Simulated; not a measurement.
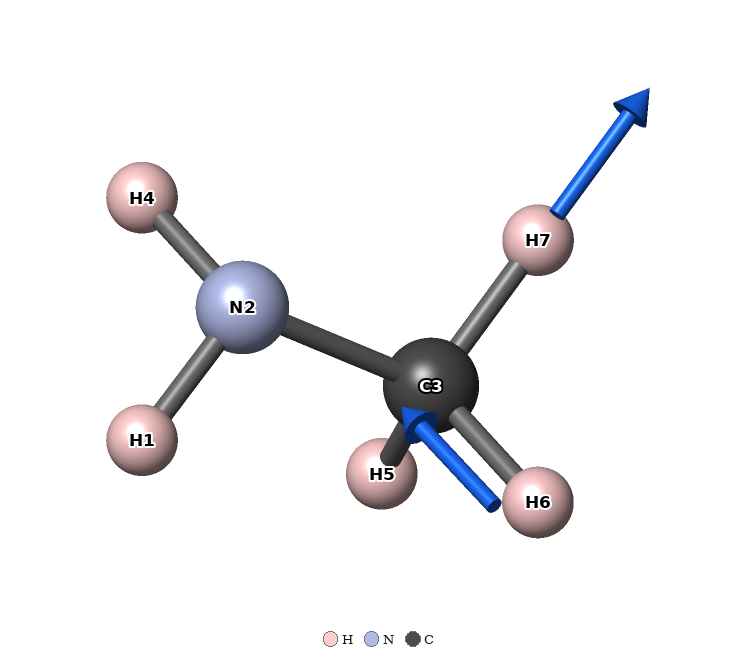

The arrows show one normal mode. Harmonic vibrations computed with RKS PBE0-D4/def2-TZVP at a stationary point of the same level.

**Describe the motion.**

Mostly out-of-phase stretching of 2 C–H bonds.

**At what wavenumber does it lie?**

3120 cm⁻¹; it is mode 13 of 15 counted from the lowest.

The PBE0-D4/def2-TZVP vibrational analysis behind this (7 atoms in its input) took 7 s (wall time) on 8 threads of Arm Neoverse V2. The host was shared, so the time is rough. The program was a development build.
